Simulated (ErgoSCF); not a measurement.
**BH3F− (SMILES [H][B-]([H])([H])F): levels of theory compared**

We compute a comparison of 6 runs (HF/STO-3G, HF/def2-SVP, PBE/STO-3G, PBE/cc-pVDZ, PBE0/def2-SVP, PBE0/6-311G**) of BH3F−. 

The results are computed with ErgoSCF 3.8.

2 further runs of the same task are left out: 2 set aside as unsound or not needed.

### 1 The system as given

The species is BH3F− (5 atoms), meant as a singlet with charge -1. SMILES: `[H][B-]([H])([H])F`. The shape is that of a GFN2-xTB optimisation.

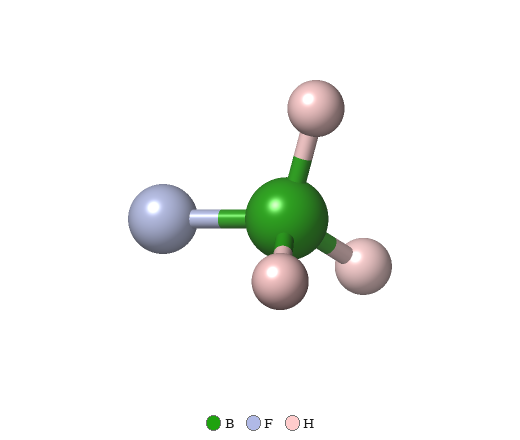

Viewed from a chosen angle; boron green, fluorine light blue, hydrogen pink.

### 2 A single-point energy at HF/STO-3G (run 1)

File input.ego:

```
# BFH3
set_nthreads(1)
molecule_inline Angstrom
B       -0.000350       0.000360      -0.057130
F        0.012500      -0.020940       1.389230
H        1.160070       0.011720      -0.454270
H       -0.590550       1.012650      -0.424140
H       -0.581670      -1.003790      -0.453700
EOF
basis = "STO-3G"
scf.max_number_of_iterations = 120
spin_polarization = 0
charge = -1
scf.use_diagonalization = 1
scf.output_mulliken_pop = 1
tmpdir = "."
run "HF"
```

The basis set STO-3G is read from a file made from the Basis Set Exchange's data (not shown).

Command:

```console
$ ergo input.ego
```

Standard output:

```text
[...]
INSC SCF_general constructor, number of basis functions: 13
[...]
INSC Energy   1 =       -102.96556848681
[...]
INDE E_LUMO =          0.97751734013
[...]
INSC Energy   9 =       -124.04587717322  ( diff     -0.000000000000711 )
[...]
RESC CONVERGED after   9 iterations.
RESC FINAL ENERGY:       -124.04587717322
[...]
INSC SCF: dipole_moment_x [atomic units] =      -0.00235178
INSC SCF: dipole_moment_y [atomic units] =       0.00350697
INSC SCF: dipole_moment_z [atomic units] =      -0.29747511
[...]
```

It took 0.62 s on 1 thread of Arm Neoverse V1, shared host; peak memory 0.26 GiB.

### 3 The energy at HF/def2-SVP (run 2)

File job.ego:

```
set_nthreads(1)
molecule_inline Angstrom
B  -0.000350 0.000360 -0.057130
F  0.012500 -0.020940 1.389230
H  1.160070 0.011720 -0.454270
H  -0.590550 1.012650 -0.424140
H  -0.581670 -1.003790 -0.453700
EOF
scf.output_mulliken_pop = 1
basis = "def2-SVP"
scf.max_number_of_iterations = 120
tmpdir = "."
spin_polarization = 0
scf.use_diagonalization = 1
charge = -1
run "HF"
```

The basis set def2-SVP is read from a file made from the Basis Set Exchange's data (not shown).

Command:

```console
$ ergo < job.ego
```

Standard output:

```text
[...]
INSC SCF_general constructor, number of basis functions: 43
[...]
INSC Energy   1 =        -44.47669051428
[...]
INDE E_LUMO =          0.45003714091
[...]
INSC Energy  17 =       -125.79339556731  ( diff     -0.000000000000114 )
[...]
RESC CONVERGED after  17 iterations.
RESC FINAL ENERGY:       -125.79339556731
[...]
INSC SCF: dipole_moment_x [atomic units] =      -0.00375775
INSC SCF: dipole_moment_y [atomic units] =       0.00549697
INSC SCF: dipole_moment_z [atomic units] =      -0.48493973
[...]
```

Wall time 4.2 s (1 thread of Arm Neoverse V1, shared host); peak memory 0.26 GiB.

Runs 3 to 5 aren't shown in full; the table further down has their settings and results.

### 4 The energy at PBE0/6-311G(d,p) (run 6)

File input.ego:

```
set_nthreads("env")
molecule_inline Angstrom
B  -0.000350 0.000360 -0.057130
F  0.012500 -0.020940 1.389230
H  1.160070 0.011720 -0.454270
H  -0.590550 1.012650 -0.424140
H  -0.581670 -1.003790 -0.453700
EOF
scf.output_mulliken_pop = 1
XC.radint = 1e-11
charge = -1
tmpdir = "."
scf.max_number_of_iterations = 120
XC.sparse_mode = 0
basis = "6-311G**"
XC.angint = 41
scf.use_diagonalization = 1
run "PBE0"
```

The basis set 6-311G** is read from a file made from the Basis Set Exchange's data (not shown).

Command:

```console
$ ergo < input.ego
```

Standard output:

```text
[...]
INDF Weighted mixed functional:
[...]
INSC Energy   1 =        -55.33264815353
[...]
INDE E_LUMO =          0.29577216831
[...]
INSC Energy  15 =       -126.44317965116  ( diff     -0.000000000002444 )
[...]
RESC CONVERGED after  15 iterations.
RESC FINAL ENERGY:       -126.44317965116
[...]
INSC SCF: dipole_moment_x [atomic units] =      -0.00288099
INSC SCF: dipole_moment_y [atomic units] =       0.00412678
INSC SCF: dipole_moment_z [atomic units] =      -0.37950256
[...]
```

It took 7.5 s on 1 thread of Arm Neoverse V1, shared host; peak memory 0.26 GiB.

### 5 The series

```csv
run,level,integration grid,radint,energy (Eh),wall time
1,HF/STO-3G,–,–,-124.045877,0.62 s
2,HF/def2-SVP,–,–,-125.793396,4.2 s
3,PBE/STO-3G,Turbo,1e-11,-124.491251,1.4 s
4,PBE/cc-pVDZ,Turbo,1e-11,-126.389197,8.1 s
5,PBE0/def2-SVP,Turbo,1e-11,-126.307049,7.8 s
6,PBE0/6-311G**,Turbo,1e-11,-126.443180,7.5 s
```

### 6 Summary of results

```
           quantity          value
run 6: total energy  -126.44318 Eh
```

Totals of different functionals can't be ranked against each other. In runs 1, 3 the basis is minimal, so the values are rough. All runs together took 30 s, the longest 8.1 s.
